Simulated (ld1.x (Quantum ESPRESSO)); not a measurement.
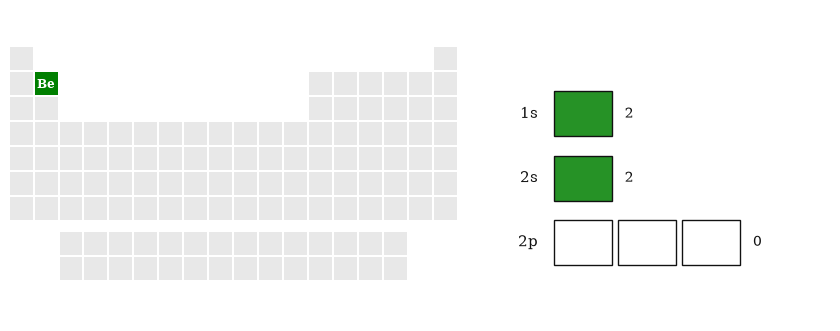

Left, the place of beryllium in the periodic table; right, the valence shells of the reference configuration: a box for each of the 2l + 1 orbitals, shaded by the share of the shell that is filled, with the electron count at the right.

Pseudopotential generation, with input and output: Be

System: beryllium (Be, Z = 4), core none, reference valence 1s2 2s2 2p0, valence charge 4.
Method: PAW potential, PBE, scalar-relativistic, made with ld1.x (Quantum ESPRESSO) 7.5.

## Input file
```
 &input
   title='Be', zed=4., rel=1, dft='PBE', iswitch=3,
   config='[He] 2s2 2p0 3d-2',
   nld=3, rlderiv=4.65, eminld=-10.0, emaxld=5.0, deld=0.04
 /
 &inputp
   pseudotype=3, lpaw=.true., tm=.true., lloc=2,
   nlcc=.false.,
   which_augfun='GAUSS', rmatch_augfun=0.45,
   file_pseudopw='Be.UPF', file_wfcaegen='ae.wfc', file_wfcncgen='nc.wfc', file_beta='beta', file_chi='chi', file_wfcusgen='us.wfc'
 /
5
1S  1  0   2.00   0.00  0.65  0.75  0.0
2S  2  0   2.00   0.00  0.65  0.75  0.0
2P  2  1   0.00   0.00  3.40  4.20  0.0
2P  2  1   0.00   2.50  3.40  4.20  0.0
3D  3  2  -2.00   0.35  4.30  4.30  0.0
 &test
   configts(1)='1s2 2s2 2p0'
 /
```

Command:
```bash
ld1.x < Be.in > Be.out
```

## The program's output
```
     Program LD1 v.7.5
     --------------------------- All-electron run ----------------------------

     Be
     scalar relativistic calculation

     atomic number is  4.00
     dft =PBE   lsd =0 sic =0 latt =0  beta=0.20 tr2=1.0E-14
     Exchange-correlation= PBE
                           (   1   4   3   4   0   0   0)
     mesh =1041 r(mesh) = 100.85720 a.u. xmin = -7.00 dx = 0.01250
     1 Ry =  13.60569312 eV, c = 137.03599908

     n l     nl                  e(Ry)          e(Ha)          e(eV)
     1 0     1S 1( 2.00)        -7.8065        -3.9033      -106.2130
     2 0     2S 1( 2.00)        -0.4123        -0.2062        -5.6098
     2 1     2P 1( 0.00)        -0.1484        -0.0742        -2.0185

     final scf error:  5.8E-15 reached in  21 iterations

     Etot =     -29.265949 Ry,     -14.632974 Ha,    -398.183518 eV

     Ekin =      29.133169 Ry,      14.566584 Ha,     396.376955 eV
     Encl =     -67.300390 Ry,     -33.650195 Ha,    -915.668457 eV
     Eh   =      14.340977 Ry,       7.170488 Ha,     195.118930 eV
     Exc  =      -5.439704 Ry,      -2.719852 Ha,     -74.010946 eV

     normalization and overlap integrals

     s(1S/1S) =  1.000000  <r> =   0.4208  <r2> =    0.2416  r(max) =   0.2661
     s(2S/2S) =  1.000000  <r> =   2.6034  <r2> =    8.1460  r(max) =   2.0415
     s(2P/2P) =  1.000000  <r> =   3.2186  <r2> =   13.2412  r(max) =   2.2846

     ------------------------ End of All-electron run ------------------------

     --------------------- Generating PAW atomic setup --------------------

      Generating local pot.: lloc=2, matching radius rcloc =   4.3000

      Computing core charge for PAW:
      Integrated core pseudo-charge :   0.00
      Wfc-us  1S rcutus= 0.751  Estimated cut-off energy=    89.28 Ry
      Wfc-us  2S rcutus= 0.751  Estimated cut-off energy=   188.52 Ry
      Wfc-us  2P rcutus= 4.215  Estimated cut-off energy=     4.47 Ry
      Wfc-us  2P rcutus= 4.215  Estimated cut-off energy=     8.53 Ry

     Required augmentation: GAUSS   radius:    0.450000
     Message from routine us2paw:
     GAUSS augmentation functions are ususally harder than BESSEL; use BESSEL instead unless you have discontinuity in local potential

     Estimated PAW energy =  -29.265949 Ryd

     The PAW screened D coefficients
   -12.22685    -2.12515     0.00000     0.00000
    -2.12515    -0.87440     0.00000     0.00000
     0.00000     0.00000    -0.09791     0.01964
     0.00000     0.00000     0.01964     0.36493

     The PAW descreened D coefficients (US)
   -11.72973    -2.12223     0.00000     0.00000
    -2.12223    -0.89144     0.00000     0.00000
     0.00000     0.00000     1.38910     0.75611
     0.00000     0.00000     0.75611     0.88755

     ------------------- End of pseudopotential generation -------------------

     --------------------------- All-electron run ----------------------------

     Be
     scalar relativistic calculation

     atomic number is  4.00
     dft = SLA  PW   PBX  PBC   lsd =0 sic =0 latt =0  beta=0.20 tr2=1.0E-14
     Exchange-correlation=  SLA  PW   PBX  PBC
                           (   1   4   3   4   0   0   0)
     mesh =1041 r(mesh) = 100.85720 a.u. xmin = -7.00 dx = 0.01250
     1 Ry =  13.60569312 eV, c = 137.03599908

     n l     nl                  e(Ry)          e(Ha)          e(eV)
     1 0     1S 1( 2.00)        -7.8065        -3.9033      -106.2130
     2 0     2S 1( 2.00)        -0.4123        -0.2062        -5.6098
     2 1     2P 1( 0.00)        -0.1484        -0.0742        -2.0185

     final scf error:  5.8E-15 reached in  21 iterations

     Etot =     -29.265949 Ry,     -14.632974 Ha,    -398.183518 eV

     Ekin =      29.133169 Ry,      14.566584 Ha,     396.376955 eV
     Encl =     -67.300390 Ry,     -33.650195 Ha,    -915.668457 eV
     Eh   =      14.340977 Ry,       7.170488 Ha,     195.118930 eV
     Exc  =      -5.439704 Ry,      -2.719852 Ha,     -74.010946 eV

     normalization and overlap integrals

     s(1S/1S) =  1.000000  <r> =   0.4208  <r2> =    0.2416  r(max) =   0.2661
     s(2S/2S) =  1.000000  <r> =   2.6034  <r2> =    8.1460  r(max) =   2.0415
     s(2P/2P) =  1.000000  <r> =   3.2186  <r2> =   13.2412  r(max) =   2.2846

     ------------------------ End of All-electron run ------------------------

     Computing logarithmic derivative in   4.62962

       Warning: n=1, l=0 expected 0 nodes, found 1
       Setting wfc to zero for this iteration
       (This warning will only be printed once per wavefunction)

       Zero norm: self consistency problem; state:  1 (l=  0, j=0.0)
       Zero norm: self consistency problem; state:  1 (l=  0, j=0.0)
       Zero norm: self consistency problem; state:  1 (l=  0, j=0.0)
       Zero norm: self consistency problem; state:  1 (l=  0, j=0.0)

       Warning: n=2, l=0 expected 1 nodes, found 3
       Setting wfc to zero for this iteration
       (This warning will only be printed once per wavefunction)

       Zero norm: self consistency problem; state:  2 (l=  0, j=0.0)
       Zero norm: self consistency problem; state:  1 (l=  0, j=0.0)
       Zero norm: self consistency problem; state:  2 (l=  0, j=0.0)
       Zero norm: self consistency problem; state:  1 (l=  0, j=0.0)
       Zero norm: self consistency problem; state:  2 (l=  0, j=0.0)
       Zero norm: self consistency problem; state:  1 (l=  0, j=0.0)
       Zero norm: self consistency problem; state:  2 (l=  0, j=0.0)

 %%%%%%%%%%%%%%%%%%%%%%%%%%%%%%%%%%%%%%%%%%%%%%%%%%%%%%%%%%%%%%%%%%%%%%%%%%%%%%
     Error in routine run_pseudo (1):
     Errors in PS-KS equation
 %%%%%%%%%%%%%%%%%%%%%%%%%%%%%%%%%%%%%%%%%%%%%%%%%%%%%%%%%%%%%%%%%%%%%%%%%%%%%%

     stopping ...
```

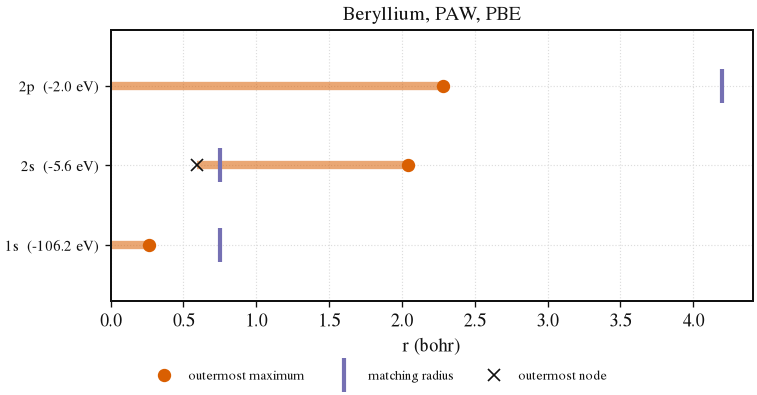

Outer shells of the all-electron reference atom: each bar runs from the outermost node (or the nucleus) to the outermost maximum of u(r); the tick is the radius chosen for the pseudo-wave. Shells without a tick have no pseudo-wave of their own. Levels, nodes and maxima are from ld1.x, scalar-relativistic.

- Radii against the shells: 1s: 0.75 bohr, outside the maximum; 2s: 0.75 bohr, between node and maximum; 2p: 4.20 bohr, outside the maximum.

## Outcome

- outcome: ended with an error
- hardware: 1 CPU thread, shared host

## What went wrong

The generator stopped with the message “run_pseudo: Errors in PS-KS equation”. In words: the pseudo-atom solver did not find the valence states with the expected number of nodes, which is the usual sign of a ghost state.

Timing: the calculation behind this lasted 0.31 s of wall time on one thread (processor not recorded).
